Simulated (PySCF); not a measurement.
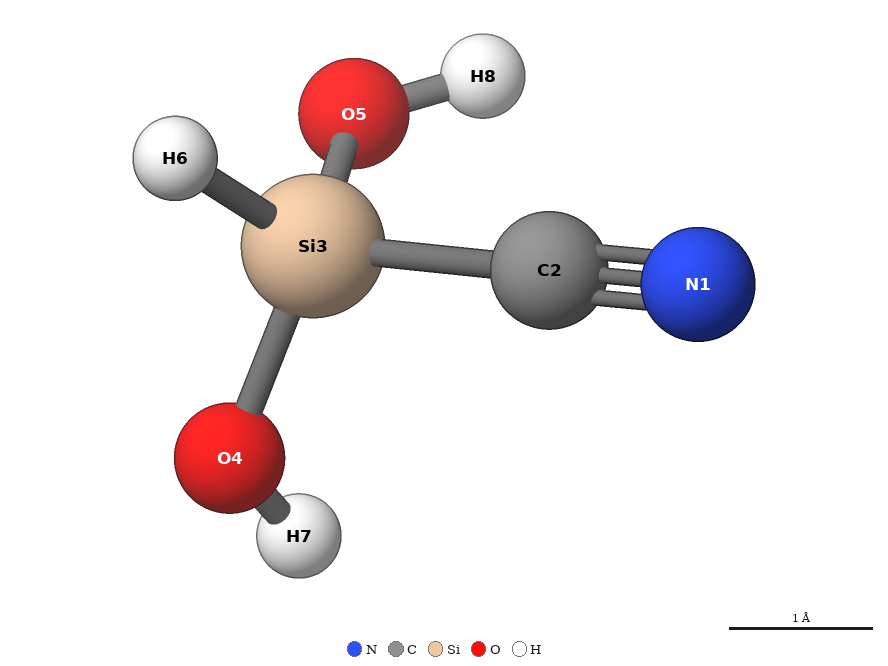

Orthographic view with a scale bar. Computed geometry: PBE0-D3(BJ)/def2-SVP optimisation. No frequency run is at hand to confirm it as a minimum.

Write Cartesian coordinates in Å in the frame of the picture: x to the right, y up, z towards the viewer, origin at the mean of the atomic positions.

```xyz
8
CH3NO2Si
N    2.18  -0.12   1.48
C    1.14  -0.02   0.98
Si  -0.52   0.15   0.14
O   -1.11  -1.34  -0.23
O   -0.24   1.08  -1.19
H   -1.49   0.77   1.06
H   -0.62  -1.88  -0.85
H    0.67   1.35  -1.38
```

Run time: the PBE0-D3(BJ)/def2-SVP geometry optimisation behind this (8 atoms in its input) took 46 s of wall time on one thread of Arm Neoverse V1, with a peak memory of 0.38 GiB. The host was shared, so the time is rough.
